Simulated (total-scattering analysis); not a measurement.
# Amorphous Se: neighbours and angles

66 atoms of amorphous Se at 300 K were simulated by ab initio molecular dynamics, DFT, PBE, plane waves, PAW, Langevin thermostat, no spin, fixed volume, run in the unnamed code. The density is 4.30 g/cm³, the mean pressure 1.2 GPa. All curves are averages over 3.0 ps. That is long enough for bond lengths and angles, too short for slow changes of the network. How it was made: atoms packed at random with minimum distances, then run at 1400, 870 and 460 K in turn at this level with a cheaper basis. A quench of picoseconds leaves more of the melt's disorder than a real glass has.

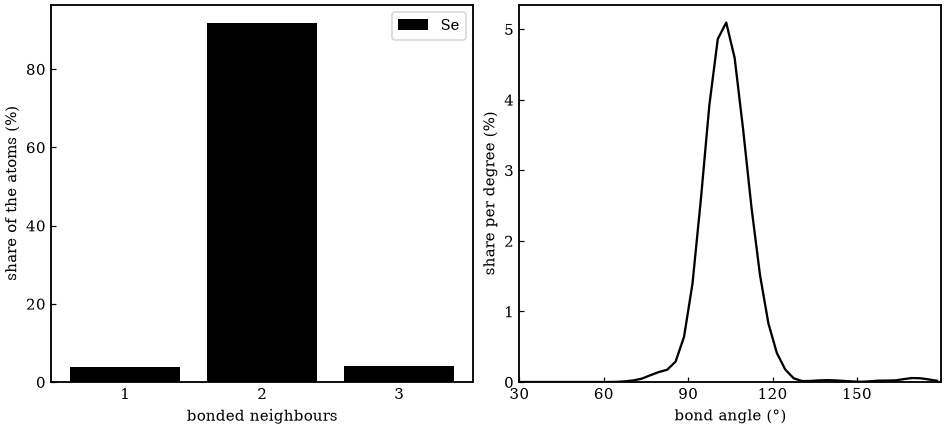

Two atoms count as bonded up to 2.80 Å for Se–Se, the first minimum of their pair function. 92 % of the Se atoms have two neighbours (2.00 on average). The angle between two bonds at an atom is most often about 103°.

Cost of the run (unnamed code, dynamics of 1500 steps, PBE, Se, 66 atoms, k-mesh 1×1×1, cutoff 420 eV): 10 min of wall time on 1 × NVIDIA GB200 with 16 threads of Arm Neoverse V2, shared host.
